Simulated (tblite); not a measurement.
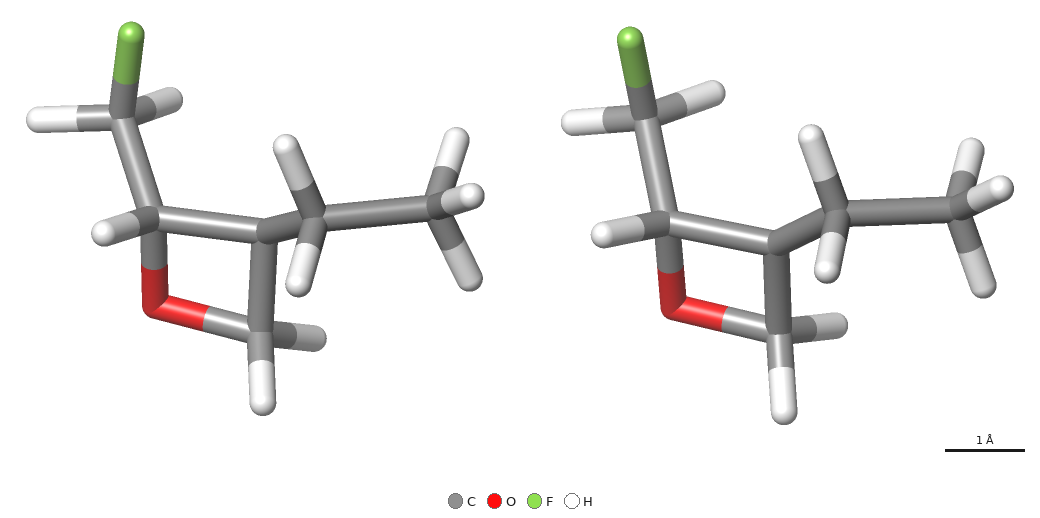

Two geometries of C₆H₁₀FO (multiplicity 2), drawn at one scale. One is the start of a relaxation, the other its converged end. A stick model, seen at a tilt.

Level of theory: GFN2-xTB geometry optimisation, gas phase (tblite 0.8.0). 

**Which geometry has the lower energy?**

The right one is the relaxed one. The atom that moves furthest after the best rigid fit is an H atom (0.41 Å). Largest moves by element: H 0.41 Å, C 0.33 Å, F 0.29 Å, O 0.04 Å. Among the contacts that change: C–C 1.450 → 1.488 Å, C–C 1.492 → 1.470 Å, C–H 1.082 → 1.102 Å, C–C 1.518 → 1.535 Å. Among the angles between lasting bonds that change: C–C–C 122.8° → 135.1°, C–C–H 112.0° → 107.8°, C–C–H 113.9° → 117.3°. The energy falls by 28.7 kJ/mol in 77 geometry steps.

The GFN2-xTB geometry optimisation behind this (18 atoms in its input) took 0.36 s (wall time) on one thread of Arm Neoverse V2, with a peak memory of 0.18 GiB. The host was shared with other jobs, which can slow a run.
